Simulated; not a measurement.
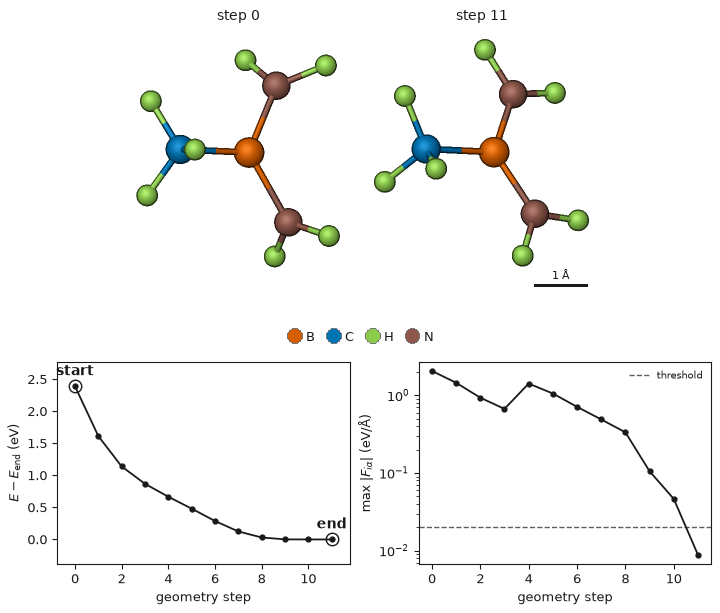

First and last geometry of a relaxation of CH₇BN₂, with the history of the run. A ball-and-stick model, seen at a tilt.

The run prepares the start of a later molecular dynamics calculation, from a guessed geometry.

Level of theory: RKS PBE0-D4/def2-SVP.

The input:
```yaml
crystal:
  periodic: [false, false, false]
  atoms:
    - { symbol: B, position_ang: [0.0, 0.0, 0.0] }
    - { symbol: C, position_ang: [0.0, 0.0, 1.6] }
    - { symbol: H, position_ang: [-0.9996, -0.3092, 1.9705] }
    - { symbol: H, position_ang: [0.7676, -0.7111, 1.9705] }
    - { symbol: H, position_ang: [0.232, 1.0203, 1.9705] }
    - { symbol: "N", position_ang: [1.3423, 0.0, -0.775] }
    - { symbol: H, position_ang: [1.8089, -0.9179, -1.0268] }
    - { symbol: H, position_ang: [1.7937, 0.9179, -1.0532] }
    - { symbol: "N", position_ang: [-1.3423, 0.0, -0.775] }
    - { symbol: H, position_ang: [-2.0112, -0.8164, -0.6764] }
    - { symbol: H, position_ang: [-1.5914, 0.8164, -1.4036] }
basis:
  gaussian: { orbitals: def2-SVP }
hamiltonian:
  xc: pbe0
  dispersion: d4
relax:
  f_tol: 0.02
  max_steps: 40
```

Run as
```bash
dft run input.yaml --threads 1 --pin off --max-ram 2048MiB --backend cpu --events-out ev --progress --plain --runs-dir out
```

Question: Read the history and describe the run.

Answer: It converged. H7 moves most after the best rigid fit: 1.40 Å. Largest moves by element: H 1.40 Å, N 0.24 Å, C 0.06 Å, B 0.05 Å. Some distances before and after: B1–N6 1.550 → 1.419 Å, N6–H7 1.060 → 1.010 Å, B1–C2 1.600 → 1.589 Å, C2–H3 1.110 → 1.101 Å. Among the angles between lasting bonds that change: H10–N9–H11 120.0° → 113.6°, B1–N9–H11 120.0° → 124.3°, B1–C2–H3 109.5° → 113.2°. Among other motions, groups turn about B1–N6 by about 90°, B1–N9 by about 65°, B1–C2 by about 30°. The energy falls by 2.390 eV in 11 geometry steps. The largest force component goes from 2.1 to 0.0088 eV/Å.

Run time: the PBE0-D4/def2-SVP relaxation behind this (11 atoms in its input) needed 45 s of wall time on one thread of Arm Neoverse V1, with a peak memory of 0.17 GiB. The host was shared with other jobs. The program was a development build.
